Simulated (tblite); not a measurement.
# Geometry relaxation, with input and output: C6H10ClFSi (part 1 of 2)

System: C6H10ClFSi.
Method: GFN2-xTB geometry optimisation, gas phase (tblite 0.8.0).

It belongs to a series of runs on one base structure; here: SiH2 inserted into a C-C bond.

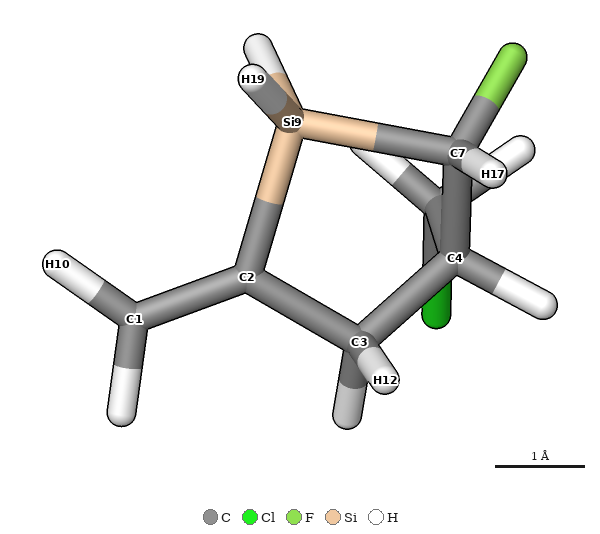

*The starting structure (stick view, seen at a tilt; atoms are numbered from 1 in the order of the input).*

Bond lengths as drawn: C–C 1.35 to 1.52 Å, C–Cl 1.76 Å, C–F 1.38 Å, C–H 1.07 to 1.13 Å, C–Si 1.86 to 1.89 Å and H–Si 1.44 to 1.45 Å.

The input:
```
{"job": {"kind": "relax", "xc": "GFN2-xTB", "basis": "xTB"}, "charge": 0, "multiplicity": 1}
C      2.521300    -0.637100     0.524900
C      1.349100    -0.170200     0.046400
C      0.398200    -0.833200    -0.869100
C     -0.975300    -0.279200    -0.656200
C     -1.612500    -0.645300     0.679300
Cl    -1.813900    -2.376600     0.927300
C     -0.927800     1.230300    -0.699300
F     -2.029800     1.751600    -0.054200
Si     0.573200     1.471900     0.431800
H      3.147500    -0.091400     1.202200
H      2.843200    -1.626500     0.214800
H      0.728200    -0.569100    -1.912200
H      0.415100    -1.935000    -0.712700
H     -1.663300    -0.673100    -1.453100
H     -1.112000    -0.100000     1.499100
H     -2.655300    -0.207000     0.639200
H     -0.743300     1.638000    -1.694500
H      0.158100     1.458100     1.823900
H      1.389400     2.602700     0.055000
```

The first line tells a small driver script what to run in tblite; the rest is the geometry in Å.

Launch command:
```bash
OMP_NUM_THREADS=1 python <driver script> task.json out
```

The program's output:
```
step      E/eV     max force
  0    -786.57178    2.139
  1    -786.78136    1.485
  2    -786.87209    0.750
  3    -786.96059    0.673
  4    -787.03881    0.415
  5    -787.05254    0.371
  6    -787.07561    0.357
  7    -787.09016    0.381
  8    -787.10718    0.377
  9    -787.12135    0.295
 10    -787.13575    0.281
 11    -787.14729    0.313
 12    -787.15678    0.217
 13    -787.16322    0.200
 14    -787.16724    0.180
 15    -787.17085    0.161
 16    -787.17452    0.152
 17    -787.17774    0.129
 18    -787.18018    0.100
 19    -787.18194    0.094
 20    -787.18340    0.106
 21    -787.18484    0.076
 22    -787.18614    0.079
 23    -787.18719    0.069
 24    -787.18816    0.073
 25    -787.18913    0.072
 26    -787.19001    0.067
 27    -787.19067    0.061
 28    -787.19121    0.065
 29    -787.19188    0.064
 30    -787.19283    0.084
 31    -787.19402    0.090
 32    -787.19517    0.079
 33    -787.19618    0.064
 34    -787.19723    0.076
 35    -787.19856    0.086
 36    -787.20001    0.095
 37    -787.20117    0.068
 38    -787.20200    0.059
 39    -787.20268    0.062
 40    -787.20327    0.060
 41    -787.20375    0.049
 42    -787.20406    0.034
 43    -787.20425    0.028
 44    -787.20438    0.027
 45    -787.20449    0.020
 46    -787.20458    0.026
 47    -787.20467    0.020
 48    -787.20475    0.019
 49    -787.20482    0.019
 50    -787.20490    0.031
 51    -787.20501    0.040
 52    -787.20514    0.033
 53    -787.20524    0.019
 54    -787.20531    0.017
 55    -787.20536    0.022
 56    -787.20543    0.028
 57    -787.20552    0.023
 58    -787.20559    0.018
 59    -787.20565    0.021
 60    -787.20570    0.019
 61    -787.20576    0.019
 62    -787.20582    0.019
 63    -787.20587    0.015
 64    -787.20591    0.016
 65    -787.20596    0.017
 66    -787.20603    0.025
 67    -787.20611    0.027
 68    -787.20619    0.019
 69    -787.20626    0.021
 70    -787.20635    0.026
 71    -787.20644    0.027
 72    -787.20653    0.023
 73    -787.20661    0.020
 74    -787.20669    0.020
 75    -787.20677    0.018
 76    -787.20682    0.016
 77    -787.20685    0.012
 78    -787.20688    0.013
 79    -787.20691    0.013
 80    -787.20694    0.011
 81    -787.20696    0.009
```

Trajectory as extended XYZ (Å, eV, eV/Å), 25 of the 82 frames kept, from step=0 to step=81:
```
19
Properties=species:S:1:pos:R:3:forces:R:3 step=0 energy=-786.57178
C     2.5213   -0.6371    0.5249   -1.4310  -0.2790  -0.9680
C     1.3491   -0.1702    0.0464    1.6420   0.1870   1.1060
C     0.3982   -0.8332   -0.8691    0.8870  -1.1720  -0.9310
C    -0.9753   -0.2792   -0.6562   -1.7030  -0.8060  -1.0130
C    -1.6125   -0.6453    0.6793   -1.3370   1.0430  -0.0800
Cl   -1.8139   -2.3766    0.9273    0.2940   0.0340   0.1390
C    -0.9278    1.2303   -0.6993    1.0350  -0.0570   0.8120
F    -2.0298    1.7516   -0.0542   -0.4300   0.6070  -0.7960
Si    0.5732    1.4719    0.4318    0.8350   0.8640   0.6350
H     3.1475   -0.0914    1.2022   -0.0450   0.0940  -0.0570
H     2.8432   -1.6265    0.2148    0.1400   0.1400   0.2020
H     0.7282   -0.5691   -1.9122   -0.3060  -0.5380   0.6420
H     0.4151   -1.9350   -0.7127   -0.0450   0.5610  -0.4120
H    -1.6633   -0.6731   -1.4531    0.4220   0.1310   0.3850
H    -1.1120   -0.1000    1.4991   -0.1000  -0.9960  -0.0980
H    -2.6553   -0.2070    0.6392    0.7830  -0.6160   0.2120
H    -0.7433    1.6380   -1.6945   -0.7710   0.0800   0.0130
H     0.1581    1.4581    1.8239   -0.0060   0.3960   0.2570
H     1.3894    2.6027    0.0550    0.1350   0.3290  -0.0490
19
Properties=species:S:1:pos:R:3:forces:R:3 step=3 energy=-786.96059
C     2.5098   -0.6534    0.5128   -0.4310   0.0970  -0.1960
C     1.3631   -0.1531    0.0632    0.2300  -0.2530   0.0270
C     0.4186   -0.8545   -0.8811   -0.3700   0.2500   0.4130
C    -1.0084   -0.3023   -0.6770    0.3290   0.2350   0.1400
C    -1.6524   -0.6204    0.6661    0.3110  -0.5320  -0.1330
Cl   -1.7976   -2.3705    0.9362    0.1150   0.0080   0.0770
C    -0.8895    1.2242   -0.6682   -0.1390   0.1070  -0.0470
F    -2.0417    1.7843   -0.1056    0.1840   0.1650  -0.4760
Si    0.6177    1.5085    0.4687    0.1080   0.1040   0.1450
H     3.1350   -0.0969    1.1869    0.0480   0.0190  -0.0110
H     2.8523   -1.6284    0.2223    0.0950  -0.1970   0.0040
H     0.7186   -0.5986   -1.8946    0.0490  -0.1980  -0.2020
H     0.4171   -1.9271   -0.7345    0.1130  -0.2350  -0.1090
H    -1.6632   -0.6763   -1.4587   -0.1210  -0.0330  -0.2540
H    -1.1161   -0.1560    1.4940    0.0360  -0.4190   0.0070
H    -2.6490   -0.2275    0.6524   -0.6570   0.1030   0.1010
H    -0.7863    1.6399   -1.6834   -0.1920  -0.0750   0.2650
H     0.1583    1.4850    1.8433    0.0300   0.3790   0.3220
H     1.4039    2.6324    0.0498    0.2620   0.4760  -0.0730
19
Properties=species:S:1:pos:R:3:forces:R:3 step=7 energy=-787.09016
C     2.4976   -0.6668    0.5022    0.1000  -0.0470   0.0510
C     1.3556   -0.1562    0.0674   -0.1240   0.1440   0.0050
C     0.3982   -0.8547   -0.8673    0.1140  -0.0150   0.0280
C    -1.0162   -0.2889   -0.6744   -0.0410  -0.2050   0.0750
C    -1.6756   -0.6574    0.6553    0.0240   0.1060   0.0110
Cl   -1.7760   -2.3984    0.9452   -0.0290  -0.1540  -0.1260
C    -0.8850    1.2393   -0.6564    0.1080  -0.0730   0.0530
F    -2.0399    1.8281   -0.1741   -0.1750   0.1050   0.1030
Si    0.6426    1.5441    0.4882    0.0220   0.0760   0.0380
H     3.1335   -0.1029    1.1696   -0.0300  -0.0720  -0.0950
H     2.8590   -1.6501    0.2272   -0.1210   0.0840   0.0150
H     0.7146   -0.6408   -1.8952   -0.0570   0.0140   0.0290
H     0.4297   -1.9404   -0.7487   -0.1070   0.0710   0.1090
H    -1.6571   -0.6611   -1.4805   -0.0420   0.1370  -0.0540
H    -1.1102   -0.2421    1.4912   -0.0420  -0.0760  -0.0190
H    -2.6918   -0.2467    0.6725    0.1220  -0.1980   0.0570
H    -0.8022    1.6329   -1.6688    0.2290   0.0110  -0.1770
H     0.1750    1.5703    1.8907    0.1790   0.2530  -0.2220
H     1.4384    2.7011    0.0481   -0.1300  -0.1610   0.1180
19
Properties=species:S:1:pos:R:3:forces:R:3 step=10 energy=-787.13575
C     2.4889   -0.6701    0.4988   -0.1260   0.0990  -0.0070
C     1.3435   -0.1487    0.0744    0.0920   0.0690   0.0080
C     0.3913   -0.8563   -0.8595   -0.0280   0.0880   0.0860
C    -1.0267   -0.2905   -0.6632    0.0820   0.0780  -0.1190
C    -1.6844   -0.6870    0.6578    0.1440  -0.1000  -0.0840
Cl   -1.7716   -2.4516    0.9242   -0.0220   0.1560  -0.2030
C    -0.8880    1.2487   -0.6556    0.0550  -0.0750   0.0440
F    -2.0521    1.8584   -0.1903    0.1950  -0.1230  -0.1600
Si    0.6398    1.5647    0.4846    0.0640  -0.0890   0.0320
H     3.1390   -0.1130    1.1521    0.0160   0.0090   0.0050
H     2.8384   -1.6562    0.2285   -0.1220   0.0190  -0.0360
H     0.7045   -0.6584   -1.8921   -0.0470   0.0470   0.0700
H     0.4213   -1.9393   -0.7276   -0.1030   0.0390   0.1140
H    -1.6515   -0.6206   -1.4952   -0.1670  -0.0480  -0.0120
H    -1.1069   -0.2952    1.4927   -0.0130   0.0120   0.0720
H    -2.7000   -0.2897    0.6917    0.0200  -0.1260   0.0550
H    -0.7528    1.6238   -1.6844   -0.0490  -0.0940   0.2510
H     0.2184    1.6725    1.8871    0.0410   0.0980  -0.0820
H     1.4390    2.7176    0.0684   -0.0320  -0.0580  -0.0330
19
Properties=species:S:1:pos:R:3:forces:R:3 step=14 energy=-787.16724
C     2.4767   -0.6638    0.4994    0.0590  -0.0220   0.0120
C     1.3393   -0.1335    0.0765   -0.0410  -0.0230  -0.0020
C     0.3829   -0.8490   -0.8464   -0.0150  -0.0310  -0.0350
C    -1.0308   -0.2858   -0.6682   -0.0430  -0.0370   0.0760
C    -1.6741   -0.7118    0.6500   -0.0450   0.0560   0.0470
Cl   -1.7695   -2.4721    0.8706    0.0450  -0.0750  -0.1570
C    -0.8752    1.2416   -0.6443    0.0150   0.0040   0.0100
F    -2.0380    1.8625   -0.2223   -0.0760  -0.0010   0.0540
Si    0.6471    1.5710    0.4866    0.0180   0.0870   0.0480
H     3.1459   -0.1175    1.1412    0.0070   0.0230   0.0230
H     2.8003   -1.6560    0.2232   -0.0520  -0.0180  -0.0190
H     0.6926   -0.6634   -1.8789    0.0440   0.0010  -0.0220
H     0.3984   -1.9285   -0.6917   -0.0150   0.0070   0.0580
H    -1.6708   -0.5997   -1.5019    0.0050  -0.0380   0.0950
H    -1.1059   -0.3329    1.5007    0.0410   0.0010  -0.0320
H    -2.6973   -0.3411    0.7123   -0.0040   0.0420  -0.0250
H    -0.7222    1.6056   -1.6644    0.0530   0.0210  -0.0700
H     0.2530    1.7613    1.8787   -0.0550  -0.0210   0.0860
H     1.4379    2.7225    0.0713    0.0570   0.0270  -0.1460
19
Properties=species:S:1:pos:R:3:forces:R:3 step=17 energy=-787.17774
C     2.4758   -0.6618    0.5001   -0.0620   0.0030  -0.0180
C     1.3356   -0.1316    0.0785    0.0080   0.1030   0.0780
C     0.3762   -0.8487   -0.8447    0.0910   0.0320   0.0860
C    -1.0355   -0.2838   -0.6614    0.0760   0.0010   0.0060
C    -1.6749   -0.7168    0.6530    0.0080  -0.0330  -0.0070
Cl   -1.7613   -2.4866    0.8229    0.0190  -0.0050  -0.0680
C    -0.8701    1.2408   -0.6390   -0.0400   0.0540  -0.0080
F    -2.0386    1.8597   -0.2288   -0.0610   0.0450   0.0490
Si    0.6523    1.5831    0.4932    0.0180   0.0390   0.0340
H     3.1498   -0.1152    1.1418   -0.0560  -0.0690  -0.0560
H     2.7783   -1.6596    0.2176    0.0340   0.0180   0.0290
H     0.6950   -0.6651   -1.8762   -0.0190  -0.0540   0.0250
H     0.3877   -1.9241   -0.6691    0.0120  -0.0230  -0.0280
H    -1.6794   -0.6012   -1.4882   -0.0110  -0.0070   0.0130
H    -1.0983   -0.3454    1.5007    0.0020  -0.0460   0.0200
H    -2.6988   -0.3517    0.7164   -0.0190   0.0500   0.0220
H    -0.7062    1.6003   -1.6607    0.0220   0.0180  -0.0320
H     0.2547    1.7878    1.8911    0.0050  -0.0410  -0.0770
H     1.4480    2.7292    0.0453   -0.0280  -0.0850  -0.0670
19
Properties=species:S:1:pos:R:3:forces:R:3 step=20 energy=-787.18340
C     2.4703   -0.6611    0.4997   -0.0040  -0.0020   0.0210
C     1.3332   -0.1212    0.0865   -0.0070  -0.0330  -0.0160
C     0.3802   -0.8454   -0.8356   -0.0550   0.0140   0.0070
C    -1.0323   -0.2811   -0.6569   -0.0240   0.0570  -0.0050
C    -1.6746   -0.7215    0.6539    0.0170   0.0060  -0.0160
Cl   -1.7553   -2.4950    0.7883   -0.0180   0.0230  -0.0150
C    -0.8712    1.2461   -0.6366   -0.0120   0.0130   0.0070
F    -2.0444    1.8624   -0.2270    0.0380   0.0100  -0.0250
Si    0.6540    1.5932    0.4973   -0.0690  -0.0250  -0.0760
H     3.1474   -0.1210    1.1376    0.0340  -0.0070   0.0280
H     2.7694   -1.6593    0.2174    0.0120   0.0030   0.0040
H     0.6949   -0.6720   -1.8705    0.0080  -0.0250   0.0490
H     0.3844   -1.9224   -0.6591    0.0520   0.0360  -0.0020
H    -1.6832   -0.6023   -1.4782    0.0540   0.0210  -0.0110
H    -1.0944   -0.3583    1.5032   -0.0170  -0.0760   0.0320
H    -2.6991   -0.3524    0.7210    0.0470  -0.0010   0.0230
H    -0.6958    1.5999   -1.6610   -0.0570   0.0240   0.0520
H     0.2557    1.7973    1.8904   -0.0010  -0.0120  -0.0090
H     1.4509    2.7232    0.0222    0.0020  -0.0250  -0.0490
19
Properties=species:S:1:pos:R:3:forces:R:3 step=24 energy=-787.18816
C     2.4658   -0.6608    0.5043    0.0280   0.0050   0.0170
C     1.3301   -0.1169    0.0923    0.0250   0.0010   0.0150
C     0.3760   -0.8402   -0.8260    0.0480  -0.0120  -0.0170
C    -1.0332   -0.2720   -0.6525    0.0100  -0.0410  -0.0040
C    -1.6717   -0.7258    0.6533   -0.0070  -0.0160   0.0250
Cl   -1.7551   -2.5004    0.7530   -0.0550  -0.0200  -0.0040
C    -0.8755    1.2530   -0.6333   -0.0110  -0.0040  -0.0110
F    -2.0467    1.8711   -0.2297   -0.0340   0.0200   0.0230
Si    0.6477    1.5991    0.4903    0.0660  -0.0110   0.0280
H     3.1517   -0.1277    1.1395    0.0020   0.0140   0.0250
H     2.7631   -1.6589    0.2186   -0.0100   0.0000   0.0060
H     0.6969   -0.6820   -1.8586    0.0150   0.0490  -0.0470
H     0.3905   -1.9154   -0.6482   -0.0240  -0.0210   0.0410
H    -1.6770   -0.5970   -1.4754   -0.0150   0.0190  -0.0470
H    -1.0926   -0.3887    1.5128    0.0330  -0.0180   0.0160
H    -2.6924   -0.3534    0.7313   -0.0220   0.0080   0.0190
H    -0.6985    1.6065   -1.6549   -0.0400   0.0280  -0.0380
H     0.2577    1.8061    1.8855    0.0010   0.0060  -0.0240
H     1.4533    2.7125   -0.0097   -0.0090  -0.0070  -0.0220
19
Properties=species:S:1:pos:R:3:forces:R:3 step=27 energy=-787.19067
C     2.4685   -0.6599    0.5104   -0.0140   0.0020  -0.0100
C     1.3325   -0.1170    0.0961    0.0280   0.0230   0.0060
C     0.3785   -0.8392   -0.8246    0.0280   0.0110   0.0180
C    -1.0335   -0.2713   -0.6512    0.0320   0.0230  -0.0190
C    -1.6707   -0.7291    0.6560   -0.0020  -0.0270  -0.0300
Cl   -1.7656   -2.5051    0.7345   -0.0590  -0.0160   0.0060
C    -0.8795    1.2560   -0.6332    0.0090   0.0160   0.0010
F    -2.0509    1.8772   -0.2270    0.0240  -0.0430   0.0310
Si    0.6508    1.5990    0.4869   -0.0030   0.0130  -0.0140
H     3.1559   -0.1284    1.1467   -0.0270  -0.0080  -0.0010
H     2.7592   -1.6587    0.2203    0.0230  -0.0020   0.0270
H     0.7011   -0.6792   -1.8579   -0.0050   0.0090   0.0090
H     0.3916   -1.9131   -0.6364   -0.0230  -0.0080  -0.0200
H    -1.6736   -0.5911   -1.4806   -0.0130  -0.0090   0.0210
H    -1.0871   -0.4081    1.5204    0.0190  -0.0090  -0.0430
H    -2.6895   -0.3521    0.7399   -0.0060   0.0110   0.0190
H    -0.7089    1.6151   -1.6556   -0.0250  -0.0200   0.0040
H     0.2580    1.8093    1.8794    0.0070   0.0200  -0.0020
H     1.4533    2.7051   -0.0314    0.0060   0.0130  -0.0060
19
Properties=species:S:1:pos:R:3:forces:R:3 step=30 energy=-787.19283
C     2.4704   -0.6595    0.5144    0.0160  -0.0100   0.0150
C     1.3379   -0.1131    0.0989   -0.0500  -0.0250  -0.0420
C     0.3847   -0.8368   -0.8213   -0.0810  -0.0010  -0.0220
C    -1.0293   -0.2690   -0.6524   -0.0530  -0.0220   0.0350
C    -1.6704   -0.7349    0.6533   -0.0010   0.0340  -0.0090
Cl   -1.7862   -2.5114    0.7208   -0.0350   0.0210  -0.0160
C    -0.8803    1.2596   -0.6328    0.0110  -0.0450   0.0120
F    -2.0512    1.8744   -0.2176    0.0090  -0.0290   0.0460
Si    0.6540    1.6021    0.4825   -0.0240   0.0320  -0.0240
H     3.1548   -0.1298    1.1533    0.0180   0.0140   0.0240
H     2.7605   -1.6589    0.2269    0.0160  -0.0080   0.0190
H     0.7041   -0.6749   -1.8559    0.0130  -0.0230   0.0330
H     0.3882   -1.9119   -0.6308    0.0220   0.0430  -0.0400
H    -1.6726   -0.5878   -1.4812    0.0380  -0.0070   0.0270
H    -1.0789   -0.4257    1.5175    0.0070  -0.0230  -0.0510
H    -2.6870   -0.3490    0.7499    0.0590   0.0000  -0.0190
H    -0.7227    1.6189   -1.6568    0.0040  -0.0120   0.0050
H     0.2597    1.8153    1.8736    0.0120   0.0270   0.0040
H     1.4545    2.7018   -0.0499    0.0190   0.0330   0.0030
19
Properties=species:S:1:pos:R:3:forces:R:3 step=34 energy=-787.19723
C     2.4713   -0.6579    0.5263   -0.0420   0.0170   0.0100
C     1.3412   -0.1086    0.1017   -0.0010  -0.0020   0.0440
C     0.3835   -0.8309   -0.8158    0.0480  -0.0180  -0.0010
C    -1.0297   -0.2676   -0.6492    0.0180  -0.0150  -0.0350
C    -1.6694   -0.7478    0.6472    0.0100  -0.0140   0.0280
Cl   -1.8401   -2.5223    0.6778    0.0060   0.0300  -0.0390
C    -0.8837    1.2598   -0.6283   -0.0330   0.0040   0.0230
F    -2.0503    1.8642   -0.1867   -0.0120   0.0130   0.0300
Si    0.6599    1.6157    0.4676    0.0350  -0.0280   0.0000
H     3.1551   -0.1308    1.1709   -0.0270   0.0150  -0.0270
H     2.7632   -1.6605    0.2472   -0.0240   0.0240   0.0180
H     0.7127   -0.6723   -1.8458   -0.0130  -0.0080  -0.0450
H     0.3857   -1.9031   -0.6248    0.0300  -0.0570  -0.0190
H    -1.6654   -0.5818   -1.4812   -0.0340  -0.0430  -0.0530
H    -1.0549   -0.4765    1.5045    0.0370   0.0000   0.0530
H    -2.6718   -0.3417    0.7697   -0.0230   0.0620  -0.0190
H    -0.7496    1.6228   -1.6554    0.0060  -0.0170   0.0380
H     0.2704    1.8451    1.8592    0.0250   0.0260  -0.0320
H     1.4618    2.7035   -0.0922   -0.0070   0.0100   0.0260
19
Properties=species:S:1:pos:R:3:forces:R:3 step=37 energy=-787.20117
C     2.4667   -0.6542    0.5408   -0.0140  -0.0040   0.0060
C     1.3391   -0.1073    0.1080    0.0200  -0.0040  -0.0090
C     0.3858   -0.8303   -0.8143    0.0460  -0.0380  -0.0100
C    -1.0310   -0.2725   -0.6507    0.0570   0.0280  -0.0240
C    -1.6661   -0.7568    0.6467    0.0050   0.0070  -0.0340
Cl   -1.8890   -2.5224    0.6328    0.0090  -0.0310  -0.0050
C    -0.8913    1.2557   -0.6189    0.0170   0.0320   0.0050
F    -2.0511    1.8550   -0.1496    0.0230  -0.0090  -0.0210
Si    0.6697    1.6234    0.4527   -0.0440  -0.0120  -0.0150
H     3.1513   -0.1264    1.1832   -0.0370   0.0430  -0.0120
H     2.7618   -1.6572    0.2698   -0.0340  -0.0150   0.0050
H     0.7185   -0.6721   -1.8437   -0.0170   0.0140  -0.0300
H     0.3916   -1.9031   -0.6270    0.0190  -0.0630  -0.0020
H    -1.6627   -0.5860   -1.4894   -0.0050  -0.0190   0.0390
H    -1.0274   -0.5208    1.4994   -0.0360  -0.0050   0.0060
H    -2.6559   -0.3227    0.7812    0.0110   0.0470   0.0370
H    -0.7726    1.6227   -1.6459   -0.0270   0.0200   0.0320
H     0.2856    1.8763    1.8393    0.0200   0.0230   0.0160
H     1.4671    2.7080   -0.1220   -0.0130  -0.0140   0.0160
```

Cost: the GFN2-xTB geometry optimisation behind this (19 atoms in its input) took 0.64 s (wall time) on one thread of Arm Neoverse V2, with a peak memory of 0.18 GiB. The host was shared with other jobs.
